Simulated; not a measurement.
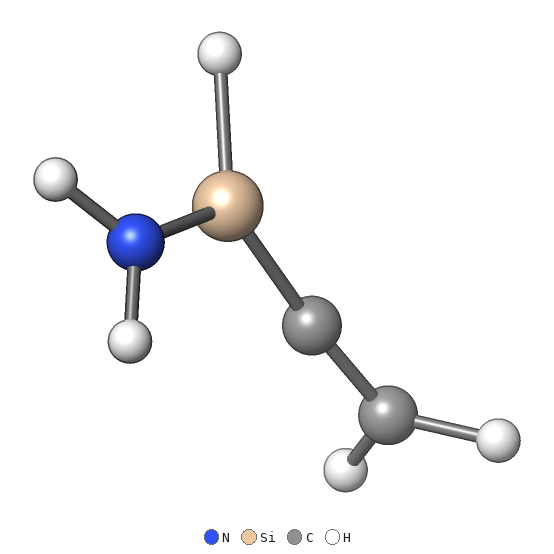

A ball-and-stick model of a molecule.

> Which formula does it have?

C₂H₅NSi, 9 atoms: 2 carbon, 5 hydrogen, 1 nitrogen and 1 silicon.

> Count the bonded pairs by element.

2 C–H, 2 N–H, 1 N–Si, 1 C–Si, 1 C–C, 1 Si–H. Sticks follow a distance rule.

More results for the same structure follow; atom numbers are the same in all pictures, views and colours differ. Computed geometry: PBE0-D4/def2-TZVP optimisation. No frequency run is at hand to confirm it as a minimum.

### Geometry

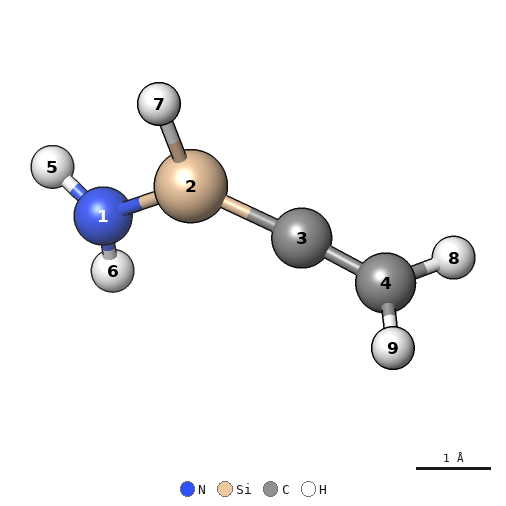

The atoms are numbered. No frequency run is at hand to confirm it as a minimum.

List the bonds and their lengths.

```csv
bond,length (Å)
N1–Si2,1.697
N1–H5,1.006
N1–H6,1.006
Si2–C3,1.673
Si2–H7,1.471
C3–C4,1.309
C4–H8,1.092
C4–H9,1.092
```

### Charges

The questions are on Mulliken charges. No frequency run is at hand to confirm it as a minimum. Level of theory: RKS PBE0-D4/def2-TZVP.

> Which atom carries the highest charge (most positive or least negative)?

Si2 (0.35 e).

> And the lowest?

N1 (−0.61 e).

List the Mulliken charges.

| atom | value (e) |
| --- | --- |
| N1 | −0.61 |
| Si2 | 0.35 |
| C3 | −0.26 |
| C4 | −0.25 |
| H5 | 0.25 |
| H6 | 0.25 |
| H7 | 0.00 |
| H8 | 0.13 |
| H9 | 0.13 |

### Dipole moment

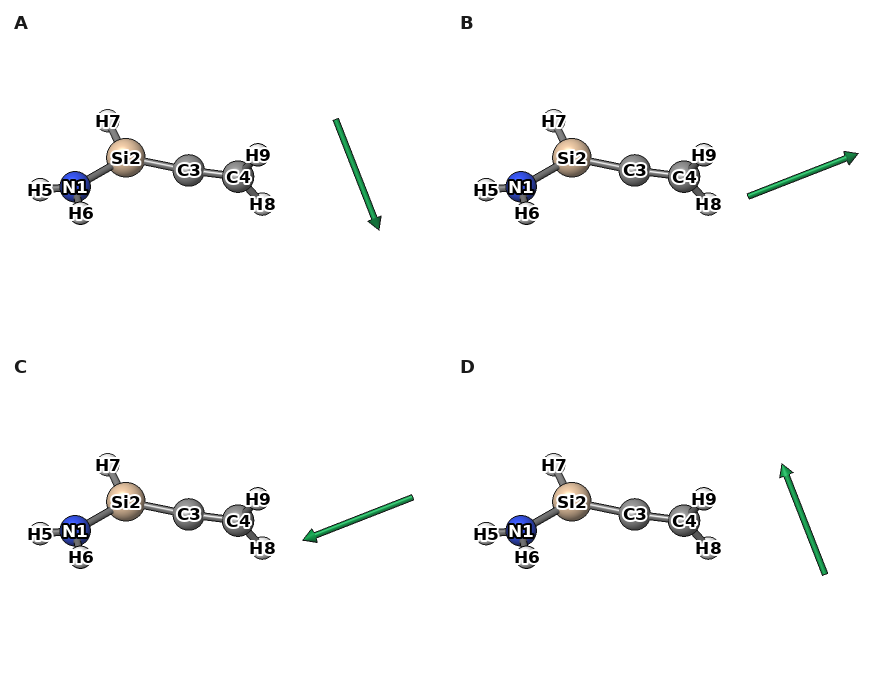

The same molecule four times, each with an arrow. No frequency run is at hand to confirm it as a minimum. Method: RKS PBE0-D4/def2-TZVP.

> Which arrow points along the dipole moment, from the negative to the positive end?

C. The dipole moment is 2.17 D; it points from the side of H9 to the side of H5 (the outermost atoms at the two ends).

### Electronic properties

No frequency run is at hand to confirm it as a minimum. Level of theory: RKS PBE0-D4/def2-TZVPP.

> Give the dispersion correction at this level.

−13.8 kJ/mol.

> Give the HOMO–LUMO gap at this level.

4.77 eV.

> What is the HOMO energy (Kohn–Sham orbital)?

−5.43 eV.

Mulliken values depend strongly on the basis set and can even reverse the polarity of a bond.

Wall time of the runs with 9 atoms in the input: PBE0-D4/def2-TZVPP, 2.8 s; PBE0-D4/def2-TZVP, 49 s. They ran on 2 threads of Arm Neoverse V1. Launch command: `dft run in.yaml --threads 2 --pin off --events-out ev --progress --plain --max-ram 4352MiB`. Each time covers all that its run computed. The hosts were shared, so the times are rough. The program was a development build.
